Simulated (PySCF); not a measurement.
**C2H8BF2NSi: density, localisation and related maps**

Input

```
{"job": {"kind": "nmr", "xc": "PBE0", "basis": "pcSseg-1"}, "charge": 0, "multiplicity": 1}
F     -2.738595     1.847942     0.126197
B     -2.487248     0.708125    -0.496392
F     -3.386368     0.318323    -1.381233
C     -1.221735    -0.144123    -0.170987
C     -0.051985     0.626661     0.445033
N      1.060212    -0.188160     0.875306
Si     2.330112    -0.735909    -0.167739
H     -1.565615    -0.918646     0.543585
H     -0.907032    -0.707487    -1.065094
H      0.323640     1.359842    -0.290388
H     -0.420272     1.231066     1.291654
H      0.866800    -0.740765     1.703633
H      2.915196     0.446573    -0.872145
H      3.349812    -1.403360     0.694290
H      1.922479    -1.713093    -1.235776
```

Run with:

```sh
OMP_NUM_THREADS=1 python probes_run.py task.json out
```

Geometry: PBE0-D3(BJ)/def2-SVP.

Computed with PBE0/pcSseg-1, SCF density, gas phase, non-relativistic in PySCF 2.14.0.

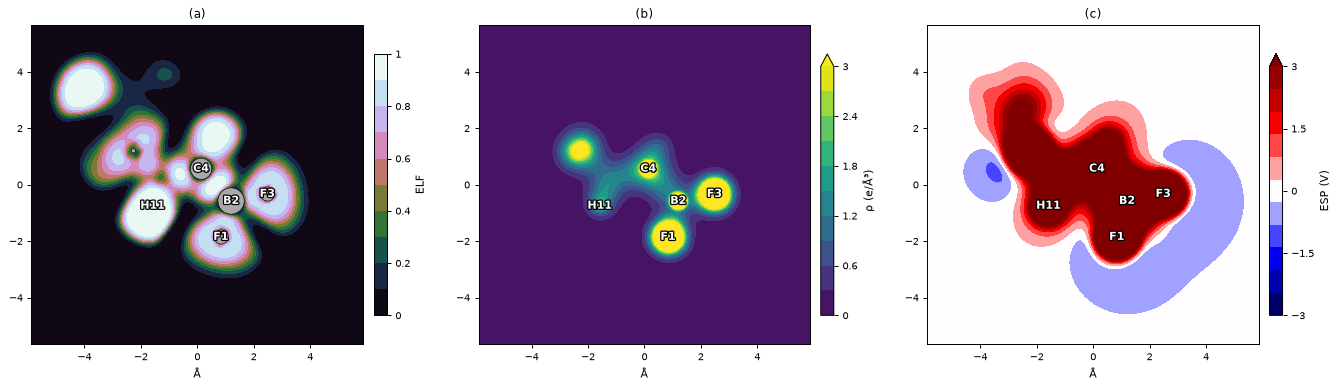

Figure 1. (a) ELF; (b) electron density; (c) molecular electrostatic potential on the plane of atoms F1, B2 and F3. Grey discs cover the atomic cores in the ELF map.

Q: Read the bonding off the picture.

A: Atoms in the plane: F, B, C and H.
B–F (1.32 Å): ρ at the midpoint is about 2.2 e/Å³; the ELF peaks at about 0.85 between the atoms: a shared but strongly polarised pair.
C–B (1.56 Å): the density is about 1.5 e/Å³ at the midpoint; the ELF peaks at about 1 between the atoms, as expected for a covalent bond.
The ELF also peaks beside F1 and F3, away from the bonds: lone-pair regions.
In this plane, outside the dense part of the molecule, the potential is most negative (−1.0 V) near N6, which lies off the plane.

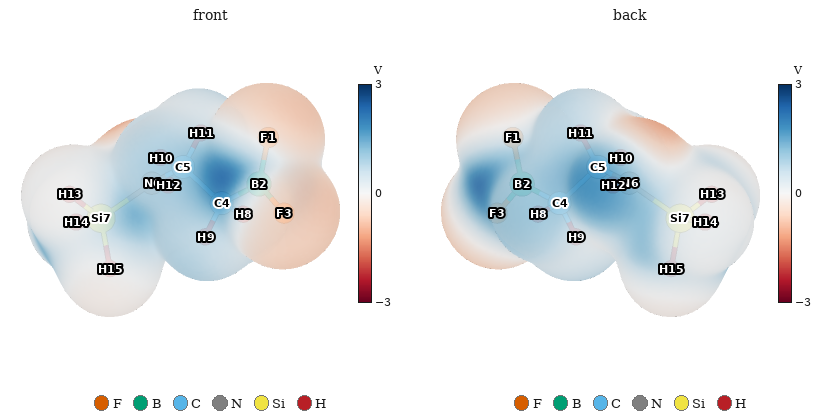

Figure 2. The electrostatic potential painted on the density surface at 0.002 e/bohr³, seen from the front and from behind; red is negative and blue positive.

Q: Describe the electrostatic potential map.

A: The most negative region (about −1.0 V) lies over N6, the most positive (about +2.1 V) over B2.

Q: What dipole moment does the calculation give?

A: Its dipole moment is 1.36 D.

The PBE0/pcSseg-1 NMR shielding run behind this (15 atoms in its input) took 40 s (wall time) on one thread of Arm Neoverse N1, with a peak memory of 0.78 GiB. The host was shared with other jobs.
